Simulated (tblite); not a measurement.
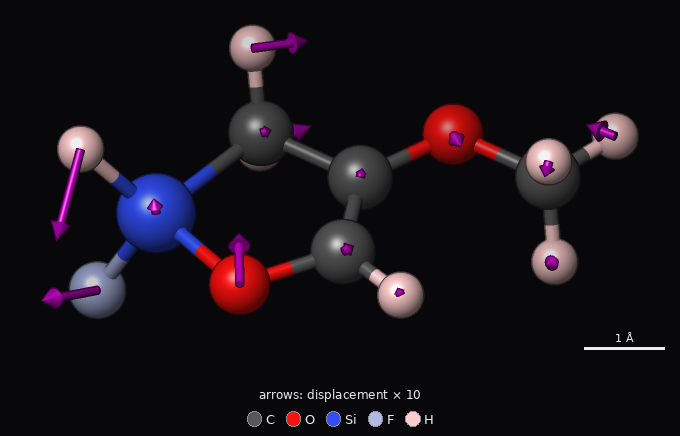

This is a relaxation of C4H7FO2Si. The starting structure is drawn; purple arrows show the displacements, 10 times their true length. The two geometries are superimposed by the best rigid fit.

Style: ball-and-stick. Shown from a free direction.

All numbers below come from GFN2-xTB geometry optimisation, gas phase in tblite 0.8.0. 

> Describe the change and its energy.

An H atom moves most after the best rigid fit: 0.12 Å. By element the largest moves are H 0.12 Å, F 0.10 Å, O 0.09 Å, Si 0.02 Å, C 0.02 Å. Near-neighbour distances that change, for instance: O–Si 1.697 → 1.631 Å, H–Si 1.491 → 1.443 Å, C–O 1.440 → 1.407 Å, F–Si 1.595 → 1.609 Å. Among the angles between lasting bonds that change: F–Si–H 112.6° → 106.7°, C–Si–H 114.7° → 120.4°, C–O–Si 107.2° → 112.6°. Over 24 geometry steps the energy falls by 18.1 kJ/mol.

The GFN2-xTB geometry optimisation behind this (15 atoms in its input) took 0.46 s of wall time on one thread of AMD EPYC 7R43, with a peak memory of 0.18 GiB. The host was shared with other jobs.
